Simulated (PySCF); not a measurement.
**C4H4F2O2: a tour of settings**

Aim: see how C4H4F2O2 (`CC(F)(F)OC=C=O`) answers to the choice of functional, basis, grid and SCF options.

Computed with PySCF 2.14.0, with density-fitted response routines of our own, on a single molecule, in the gas phase or a continuum. Atoms count from 0, in the outputs and in this text.

## 1. Starting geometry

12 atoms, charge 0, multiplicity 1; geometry from: GFN2-xTB.

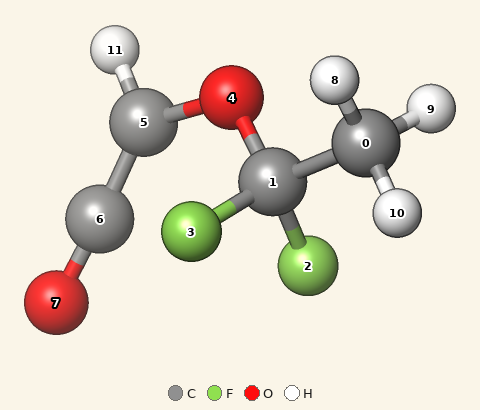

As it starts; carbon grey, fluorine green, oxygen red, hydrogen white, atoms numbered; sticks join atoms by distance.

## 2. NMR shieldings: PBE/pcseg-1

What the job is given:

```
{"job": {"kind": "nmr", "xc": "PBE", "basis": "pcseg-1", "pop": false}, "charge": 0, "multiplicity": 1}
C     -1.930452    -0.095065     0.173125
C     -0.438199    -0.189678    -0.056322
F     -0.006944    -1.481385     0.119518
F     -0.139617     0.055205    -1.373631
O      0.226428     0.651731     0.752058
C      1.630932     0.664916     0.640501
C      2.353975    -0.073670    -0.148166
O      3.059586    -0.696337    -0.828508
H     -2.252909     0.921514    -0.029728
H     -2.142655    -0.352213     1.206291
H     -2.434742    -0.787315    -0.494688
H      2.075796     1.381612     1.307681
```

Level: GIAO PBE/pcseg-1 NMR shielding, non-relativistic, gas phase.

Run with:

```
$ OMP_NUM_THREADS=1 python probes_run.py task.json out
```

This one command runs all jobs of the session in turn.

Standard output:

```text
coarse grid: 11168 points
cycle   1  E = -504.0004675957  dE =  1.313e+00  |g| = 9.865e-01  |ddm| = 3.704e+00
cycle   2  E = -503.1526795265  dE =  8.478e-01  |g| = 2.332e+00  |ddm| = 2.349e+00
cycle   3  E = -504.1053620915  dE = -9.527e-01  |g| = 5.885e-01  |ddm| = 1.936e+00
cycle   4  E = -504.1788407226  dE = -7.348e-02  |g| = 1.213e-01  |ddm| = 5.561e-01
cycle   5  E = -504.1808703909  dE = -2.030e-03  |g| = 7.204e-02  |ddm| = 1.652e-01
cycle   6  E = -504.1820160282  dE = -1.146e-03  |g| = 2.093e-02  |ddm| = 7.857e-02
cycle   7  E = -504.1821010326  dE = -8.500e-05  |g| = 6.610e-03  |ddm| = 1.877e-02
cycle   8  E = -504.1821097456  dE = -8.713e-06  |g| = 1.638e-03  |ddm| = 5.207e-03
final grid: 111944 points
cycle   9  E = -504.2932895623  dE =  4.133e-05  |g| = 2.572e-02  |ddm| = 3.305e-02
cycle  10  E = -504.2924136244  dE =  8.759e-04  |g| = 7.139e-02  |ddm| = 6.622e-02
cycle  11  E = -504.2933869098  dE = -9.733e-04  |g| = 1.205e-02  |ddm| = 5.541e-02
cycle  12  E = -504.2934169493  dE = -3.004e-05  |g| = 1.240e-03  |ddm| = 9.863e-03
cycle  13  E = -504.2934172082  dE = -2.589e-07  |g| = 5.532e-04  |ddm| = 1.426e-03
cycle  14  E = -504.2934172772  dE = -6.897e-08  |g| = 1.373e-04  |ddm| = 6.010e-04
cycle  15  E = -504.2934172809  dE = -3.720e-09  |g| = 2.076e-05  |ddm| = 1.094e-04
cycle  16  E = -504.2934172810  dE = -8.640e-11  |g| = 8.088e-06  |ddm| = 2.454e-05
converged SCF energy = -504.2934172810

GIAO shielding tensors (ppm)
atom      isotropic    diamagn.    paramagn.     s11        s22        s33       span
  0 C      168.008     247.451     -79.443    153.091    154.709    196.225     43.134
  1 C       54.993     243.575    -188.582     43.618     57.094     64.266     20.648
  2 F      251.816     478.303    -226.487    143.788    285.817    325.842    182.054
  3 F      252.711     478.654    -225.943    143.425    286.876    327.833    184.408
  4 O      265.331     398.383    -133.052    145.363    210.733    439.897    294.534
  5 C      116.299     250.459    -134.160     30.553    140.021    178.324    147.771
  6 C      -36.973     262.935    -299.908    -61.064    -42.893     -6.963     54.101
  7 O     -143.838     400.309    -544.147   -424.868   -210.458    203.811    628.679
  8 H       29.928      28.709       1.219     26.337     28.147     35.300      8.963
  9 H       29.933      28.548       1.385     26.334     28.155     35.308      8.973
 10 H       29.860      28.237       1.623     26.253     27.846     35.481      9.228
 11 H       25.381      27.397      -2.016     19.231     22.948     33.963     14.733
```

Wall time 25 s (1 thread of Arm Neoverse V1, shared host); peak memory 0.68 GiB.

The references, computed at this level on geometries of the same kind, shield at (ppm): 1H TMS 31.77, 13C TMS 192.7, 19F CFCl3 150.7, 17O H2O 339.0. Their shielding less the atom's gives the shift. The references are single molecules in the gas phase, so shifts against H2O, NH3, PH3, H3PO4 or CFCl3 are not on the usual liquid scales and can be off by tens of ppm. Atoms listed in one row are averaged.

```csv
atoms,environment,σ (ppm),δ (ppm)
C6,central carbon of a ketene,-37.0,229.7
C1,fully substituted sp3 carbon bonded to 2 F and O,55.0,137.7
C5,terminal carbon of a ketene,116.3,76.4
C0,methyl carbon,168.0,24.7
H11,hydrogen on a terminal carbon of a ketene,25.38,6.39
"H8, H9, H10",hydrogen on a methyl carbon,29.91,1.87
"F2, F3",fluorine of a CF2 group,252.3,-101.6
O7,carbonyl oxygen,-143.8,482.9
O4,ether oxygen,265.3,73.7
```

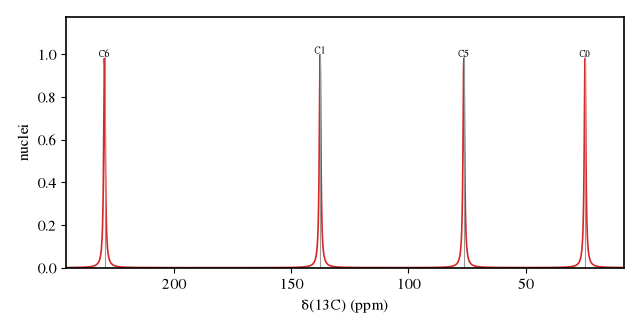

13C lines at the computed shifts, without couplings. Lines are broadened to a width of 0.82 ppm (Lorentzian).

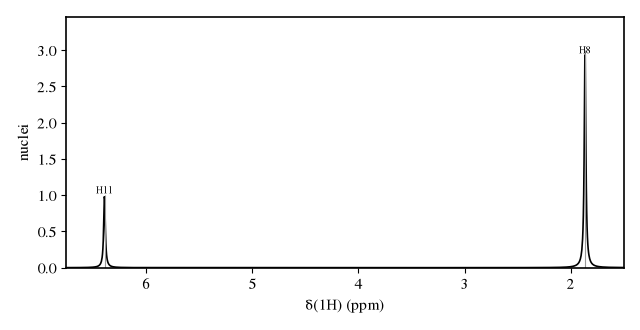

1H lines at the computed shifts, without couplings. Lines are broadened to a width of 0.02 ppm (Lorentzian).

Orbitals, density, ELF and potential are computed afterwards from the orbital file.

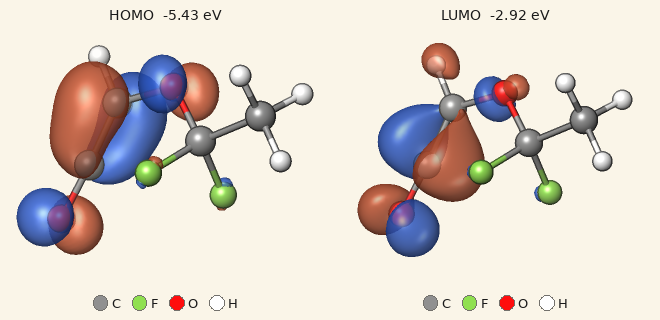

PBE/pcseg-1 orbitals near the gap, drawn at the value that encloses 70 % of each; the two colours are the two signs.

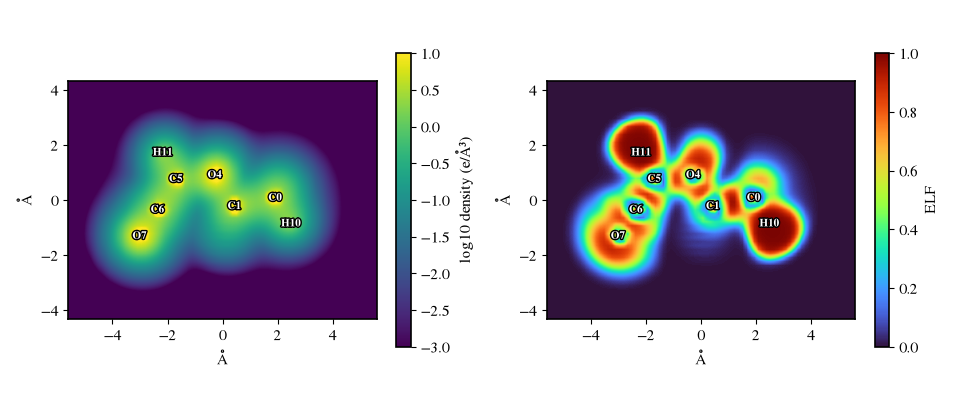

Density (left) and ELF (right) in a plane through or near 8 of the atoms.

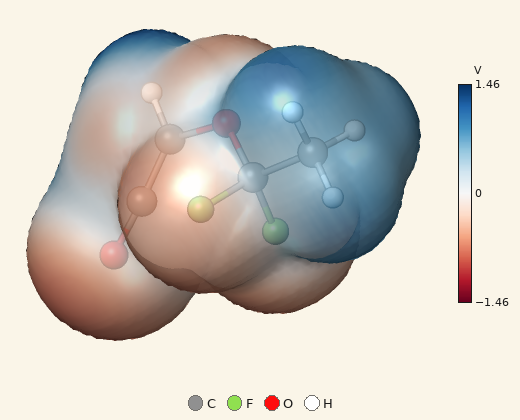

The potential that a unit positive charge feels on the 0.002 e/bohr³ surface, from -0.79 V near O7 to 1.46 V near H11.

## 3. TDDFT and polarisability: PBE0/def2-SVPD

Same as in step 2 but for these lines:

```diff
@@ -1,2 +1,2 @@
-{"job": {"kind": "nmr", "xc": "PBE", "basis": "pcseg-1", "pop": false}, "charge": 0, "multiplicity": 1}
+{"job": {"kind": "uv", "xc": "PBE0", "basis": "def2-SVPD", "nstates": 25, "ntriplets": 0, "tda": false}, "charge": 0, "multiplicity": 1}
 C     -1.930452    -0.095065     0.173125
```

Level: TDDFT PBE0/def2-SVPD, vertical, gas phase, core orbitals frozen in the response.

Standard output:

```text
coarse grid: 11168 points
cycle   1  E = -503.7802451635  dE =  1.398e+00  |g| = 9.817e-01  |ddm| = 5.012e+00
cycle   2  E = -503.3837116018  dE =  3.965e-01  |g| = 1.780e+00  |ddm| = 2.690e+00
cycle   3  E = -503.9358046933  dE = -5.521e-01  |g| = 3.358e-01  |ddm| = 1.705e+00
cycle   4  E = -503.9579224183  dE = -2.212e-02  |g| = 6.965e-02  |ddm| = 4.038e-01
cycle   5  E = -503.9587665440  dE = -8.441e-04  |g| = 2.299e-02  |ddm| = 1.151e-01
cycle   6  E = -503.9588786106  dE = -1.121e-04  |g| = 7.212e-03  |ddm| = 4.004e-02
cycle   7  E = -503.9588888371  dE = -1.023e-05  |g| = 2.411e-03  |ddm| = 9.960e-03
cycle   8  E = -503.9588899096  dE = -1.072e-06  |g| = 4.159e-04  |ddm| = 2.722e-03
final grid: 111944 points
cycle   9  E = -504.0421790328  dE = -1.997e-05  |g| = 1.384e-02  |ddm| = 8.808e-02
cycle  10  E = -504.0420861592  dE =  9.287e-05  |g| = 2.607e-02  |ddm| = 3.607e-02
cycle  11  E = -504.0422127347  dE = -1.266e-04  |g| = 3.631e-03  |ddm| = 2.264e-02
cycle  12  E = -504.0422153116  dE = -2.577e-06  |g| = 3.516e-04  |ddm| = 3.981e-03
cycle  13  E = -504.0422153297  dE = -1.806e-08  |g| = 1.837e-04  |ddm| = 7.432e-04
cycle  14  E = -504.0422153369  dE = -7.201e-09  |g| = 5.128e-05  |ddm| = 2.841e-04
cycle  15  E = -504.0422153373  dE = -4.684e-10  |g| = 1.356e-05  |ddm| = 7.028e-05
converged SCF energy = -504.0422153373

Static polarisability (au): isotropic 56.175, principal 44.323 52.993 71.208

Singlet excitations
state   eV       nm        f      main configurations
  1   2.7874    444.8   0.00015   H->L 0.99
  2   6.2453    198.5   0.00870   H->L+1 0.86, H->L+2 0.13
  3   6.9903    177.4   0.00049   H->L+2 0.83, H->L+1 0.13
  4   7.3882    167.8   0.00995   H->L+4 0.77, H->L+3 0.12
  5   7.4004    167.5   0.04181   H->L+3 0.55, H-1->L 0.21, H->L+4 0.17
  6   7.5297    164.7   0.00085   H-2->L 0.90
  7   7.9737    155.5   0.02333   H->L+6 0.54, H-3->L 0.21, H-1->L 0.18
  8   8.0652    153.7   0.00718   H-3->L 0.46, H->L+6 0.37
  9   8.1104    152.9   0.16805   H-1->L 0.45, H-3->L 0.27, H->L+3 0.11
 10   8.1146    152.8   0.00027   H->L+5 0.94
 11   8.4159    147.3   0.00058   H-4->L 0.95
 12   8.5184    145.5   0.02902   H->L+7 0.85
 13   8.5512    145.0   0.00210   H->L+9 0.33, H->L+8 0.17, H-8->L 0.16
 14   8.5921    144.3   0.00007   H->L+8 0.34, H-8->L 0.21, H-6->L 0.16
 15   8.6645    143.1   0.00092   H->L+9 0.46, H->L+8 0.43
 16   8.8928    139.4   0.03565   H->L+10 0.78, H->L+11 0.09, H->L+9 0.08
 17   9.1525    135.5   0.12378   H-5->L 0.61, H->L+12 0.18
 18   9.1607    135.3   0.02020   H->L+11 0.79, H->L+10 0.12
 19   9.3582    132.5   0.00155   H-6->L 0.61, H-10->L 0.17, H-8->L 0.17
 20   9.3856    132.1   0.01309   H->L+12 0.44, H-7->L 0.23, H-5->L 0.19
 21   9.5948    129.2   0.06638   H->L+13 0.74, H->L+12 0.22
 22   9.8159    126.3   0.00074   H->L+14 0.88
 23   9.9764    124.3   0.00069   H-10->L 0.58, H-8->L 0.40
 24  10.0600    123.2   0.22832   H-7->L 0.45, H->L+12 0.10, H-2->L+3 0.08
 25  10.1443    122.2   0.00375   H->L+15 0.74, H->L+16 0.16
```

It took 66 s on 1 thread of Arm Neoverse V1, shared host; peak memory 0.87 GiB.

Frontier orbitals and where they lie:

```
orbital      eV                       atoms
 HOMO−3  -11.37   O4 48 %, F3 13 %, F2 11 %
 HOMO−2  -11.08   O4 43 %, F2 19 %, F3 17 %
 HOMO−1  -10.88   C0 23 %, F3 21 %, F2 21 %
   HOMO   -6.85   C5 34 %, C6 21 %, O7 21 %
   LUMO   -1.93   C6 38 %, O7 31 %, C5 14 %
 LUMO+1    0.66   C6 19 %, C5 14 %, C0 13 %
 LUMO+2    1.09  C0 19 %, C6 12 %, H10 11 %
```

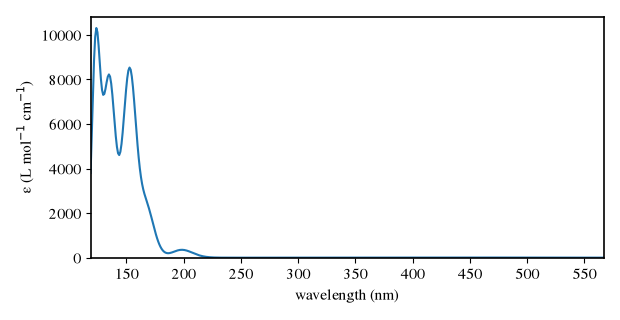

Absorption spectrum: each of the 25 states is a Gaussian band of 0.4 eV half-width at 1/e. Beyond the last state computed it falls off for lack of states.

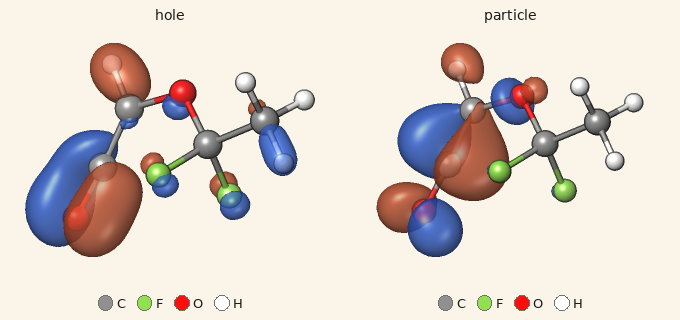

Leading natural transition orbitals of singlet state 24: the electron leaves the hole (left) for the particle orbital (right).

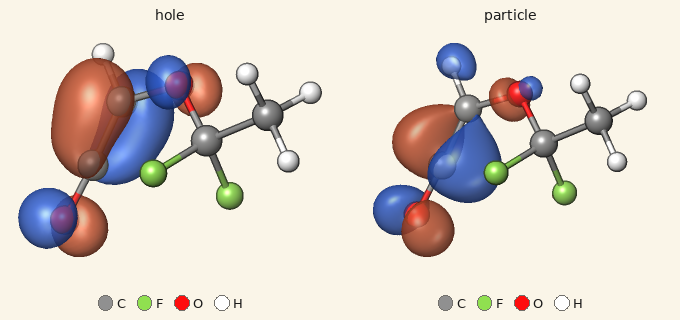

Leading natural transition orbitals of singlet state 1: the electron leaves the hole (left) for the particle orbital (right).

Further results of this job:

```
           property  computed
  dipole moment (D)      2.64
polarisability (Å³)      8.32
 HOMO–LUMO gap (eV)      4.92
      −ε(HOMO) (eV)      6.85
```

## 4. Shielding tensors: B97-D/pcSseg-1

Same as in step 3 but for these lines:

```diff
@@ -1,2 +1,2 @@
-{"job": {"kind": "uv", "xc": "PBE0", "basis": "def2-SVPD", "nstates": 25, "ntriplets": 0, "tda": false}, "charge": 0, "multiplicity": 1}
+{"job": {"kind": "nmr", "xc": "B97-D", "basis": "pcSseg-1", "pop": true, "scf": {"level_shift": 2.0, "aux": "def2-universal-jfit", "max_cycle": 63}}, "charge": 0, "multiplicity": 1}
 C     -1.930452    -0.095065     0.173125
```

With the program's defaults for keys left out, this is: GIAO B97-D/pcSseg-1 NMR shielding, non-relativistic, gas phase.

Standard output:

```text
final grid: 111944 points
cycle   1  E = -503.8093253063  dE =  1.859e+00  |g| = 1.799e+00  |ddm| = 2.970e+00
cycle   2  E = -504.4399005353  dE = -6.306e-01  |g| = 5.973e-01  |ddm| = 7.637e-01
cycle   3  E = -504.5201151112  dE = -8.021e-02  |g| = 3.219e-01  |ddm| = 3.156e-01
cycle   4  E = -504.5458190377  dE = -2.570e-02  |g| = 2.257e-01  |ddm| = 1.858e-01
cycle   5  E = -504.5580268032  dE = -1.221e-02  |g| = 1.686e-01  |ddm| = 1.253e-01
cycle   6  E = -504.5645021204  dE = -6.475e-03  |g| = 1.277e-01  |ddm| = 8.766e-02
cycle   7  E = -504.5681104844  dE = -3.608e-03  |g| = 9.733e-02  |ddm| = 6.361e-02
cycle   8  E = -504.5700531184  dE = -1.943e-03  |g| = 7.820e-02  |ddm| = 4.683e-02
cycle   9  E = -504.5712403606  dE = -1.187e-03  |g| = 6.323e-02  |ddm| = 3.559e-02
cycle  10  E = -504.5719603856  dE = -7.200e-04  |g| = 5.183e-02  |ddm| = 2.775e-02
cycle  11  E = -504.5724366910  dE = -4.763e-04  |g| = 4.163e-02  |ddm| = 2.189e-02
cycle  12  E = -504.5727248686  dE = -2.882e-04  |g| = 3.511e-02  |ddm| = 1.726e-02
cycle  13  E = -504.5729201620  dE = -1.953e-04  |g| = 2.935e-02  |ddm| = 1.376e-02
cycle  14  E = -504.5730470362  dE = -1.269e-04  |g| = 2.491e-02  |ddm| = 1.100e-02
cycle  15  E = -504.5731357769  dE = -8.874e-05  |g| = 2.098e-02  |ddm| = 8.837e-03
cycle  16  E = -504.5731960384  dE = -6.026e-05  |g| = 1.789e-02  |ddm| = 7.166e-03
cycle  17  E = -504.5732387200  dE = -4.268e-05  |g| = 1.520e-02  |ddm| = 5.789e-03
cycle  18  E = -504.5732682404  dE = -2.952e-05  |g| = 1.306e-02  |ddm| = 4.676e-03
cycle  19  E = -504.5732894073  dE = -2.117e-05  |g| = 1.122e-02  |ddm| = 3.830e-03
cycle  20  E = -504.5733045286  dE = -1.512e-05  |g| = 9.646e-03  |ddm| = 3.153e-03
cycle  21  E = -504.5733154876  dE = -1.096e-05  |g| = 8.331e-03  |ddm| = 2.621e-03
cycle  22  E = -504.5733234709  dE = -7.983e-06  |g| = 7.200e-03  |ddm| = 2.174e-03
cycle  23  E = -504.5733293696  dE = -5.899e-06  |g| = 6.223e-03  |ddm| = 1.804e-03
cycle  24  E = -504.5733336466  dE = -4.277e-06  |g| = 5.393e-03  |ddm| = 1.506e-03
cycle  25  E = -504.5733368361  dE = -3.189e-06  |g| = 4.677e-03  |ddm| = 1.267e-03
cycle  26  E = -504.5733392435  dE = -2.407e-06  |g| = 4.044e-03  |ddm| = 1.075e-03
cycle  27  E = -504.5733410783  dE = -1.835e-06  |g| = 3.479e-03  |ddm| = 9.197e-04
cycle  28  E = -504.5733424137  dE = -1.335e-06  |g| = 3.012e-03  |ddm| = 7.865e-04
cycle  29  E = -504.5733433998  dE = -9.862e-07  |g| = 2.610e-03  |ddm| = 6.673e-04
cycle  30  E = -504.5733441523  dE = -7.525e-07  |g| = 2.262e-03  |ddm| = 5.765e-04
cycle  31  E = -504.5733447003  dE = -5.480e-07  |g| = 1.969e-03  |ddm| = 4.927e-04
cycle  32  E = -504.5733451222  dE = -4.219e-07  |g| = 1.715e-03  |ddm| = 4.264e-04
cycle  33  E = -504.5733454391  dE = -3.170e-07  |g| = 1.495e-03  |ddm| = 3.693e-04
cycle  34  E = -504.5733456781  dE = -2.390e-07  |g| = 1.306e-03  |ddm| = 3.192e-04
cycle  35  E = -504.5733458601  dE = -1.820e-07  |g| = 1.142e-03  |ddm| = 2.780e-04
cycle  36  E = -504.5733459998  dE = -1.396e-07  |g| = 9.963e-04  |ddm| = 2.419e-04
cycle  37  E = -504.5733461071  dE = -1.073e-07  |g| = 8.706e-04  |ddm| = 2.121e-04
cycle  38  E = -504.5733461881  dE = -8.099e-08  |g| = 7.618e-04  |ddm| = 1.849e-04
cycle  39  E = -504.5733462508  dE = -6.272e-08  |g| = 6.654e-04  |ddm| = 1.621e-04
cycle  40  E = -504.5733462983  dE = -4.756e-08  |g| = 5.821e-04  |ddm| = 1.420e-04
cycle  41  E = -504.5733463350  dE = -3.663e-08  |g| = 5.105e-04  |ddm| = 1.249e-04
cycle  42  E = -504.5733463634  dE = -2.842e-08  |g| = 4.466e-04  |ddm| = 1.103e-04
cycle  43  E = -504.5733463851  dE = -2.175e-08  |g| = 3.910e-04  |ddm| = 9.662e-05
cycle  44  E = -504.5733464018  dE = -1.668e-08  |g| = 3.430e-04  |ddm| = 8.517e-05
cycle  45  E = -504.5733464146  dE = -1.282e-08  |g| = 3.008e-04  |ddm| = 7.476e-05
cycle  46  E = -504.5733464246  dE = -9.946e-09  |g| = 2.635e-04  |ddm| = 6.613e-05
cycle  47  E = -504.5733464322  dE = -7.626e-09  |g| = 2.321e-04  |ddm| = 5.826e-05
cycle  48  E = -504.5733464382  dE = -5.966e-09  |g| = 2.041e-04  |ddm| = 5.164e-05
cycle  49  E = -504.5733464428  dE = -4.657e-09  |g| = 1.790e-04  |ddm| = 4.564e-05
cycle  50  E = -504.5733464464  dE = -3.582e-09  |g| = 1.573e-04  |ddm| = 4.031e-05
cycle  51  E = -504.5733464492  dE = -2.774e-09  |g| = 1.384e-04  |ddm| = 3.572e-05
cycle  52  E = -504.5733464514  dE = -2.163e-09  |g| = 1.219e-04  |ddm| = 3.159e-05
cycle  53  E = -504.5733464530  dE = -1.681e-09  |g| = 1.072e-04  |ddm| = 2.800e-05
cycle  54  E = -504.5733464544  dE = -1.324e-09  |g| = 9.454e-05  |ddm| = 2.502e-05
cycle  55  E = -504.5733464554  dE = -1.023e-09  |g| = 8.319e-05  |ddm| = 2.204e-05
cycle  56  E = -504.5733464562  dE = -7.992e-10  |g| = 7.327e-05  |ddm| = 1.954e-05
cycle  57  E = -504.5733464568  dE = -6.215e-10  |g| = 6.458e-05  |ddm| = 1.737e-05
cycle  58  E = -504.5733464573  dE = -4.889e-10  |g| = 5.696e-05  |ddm| = 1.542e-05
cycle  59  E = -504.5733464577  dE = -3.848e-10  |g| = 5.025e-05  |ddm| = 1.371e-05
cycle  60  E = -504.5733464580  dE = -2.995e-10  |g| = 4.442e-05  |ddm| = 1.219e-05
cycle  61  E = -504.5733464582  dE = -2.361e-10  |g| = 3.914e-05  |ddm| = 1.084e-05
cycle  62  E = -504.5733464584  dE = -1.828e-10  |g| = 3.458e-05  |ddm| = 9.665e-06
cycle  63  E = -504.5733464585  dE = -1.479e-10  |g| = 3.049e-05  |ddm| = 8.596e-06
level shift removed, Fock matrix diagonalised once more
converged SCF energy = -504.5733464585

GIAO shielding tensors (ppm)
atom      isotropic    diamagn.    paramagn.     s11        s22        s33       span
  0 C      156.534     247.096     -90.562    142.030    143.635    183.936     41.906
  1 C       47.943     243.633    -195.690     35.340     52.006     56.483     21.143
  2 F      247.291     478.540    -231.248    138.725    280.320    322.829    184.104
  3 F      248.042     478.891    -230.849    138.307    281.116    324.703    186.396
  4 O      257.400     397.704    -140.304    140.040    201.623    430.538    290.498
  5 C      104.497     249.074    -144.577     20.876    126.080    166.536    145.660
  6 C      -47.543     260.987    -308.531    -78.975    -36.984    -26.671     52.304
  7 O     -162.993     402.226    -565.220   -438.386   -237.610    187.015    625.401
  8 H       30.017      28.972       1.045     26.511     28.271     35.268      8.757
  9 H       30.021      28.799       1.222     26.509     28.279     35.275      8.765
 10 H       29.948      28.448       1.500     26.381     28.004     35.459      9.079
 11 H       25.495      27.601      -2.106     19.451     23.056     33.977     14.526
```

It took 72 s on 1 thread of Arm Neoverse V1, shared host; peak memory 0.57 GiB.

Despite a large level shift, the SCF converged in 63 cycles.

In short: δ C6 229.3, C1 133.8, C5 77.3, C0 25.2, H11 6.35, H8 1.85 ppm (means over like atoms).

[end of part 1 of 2]
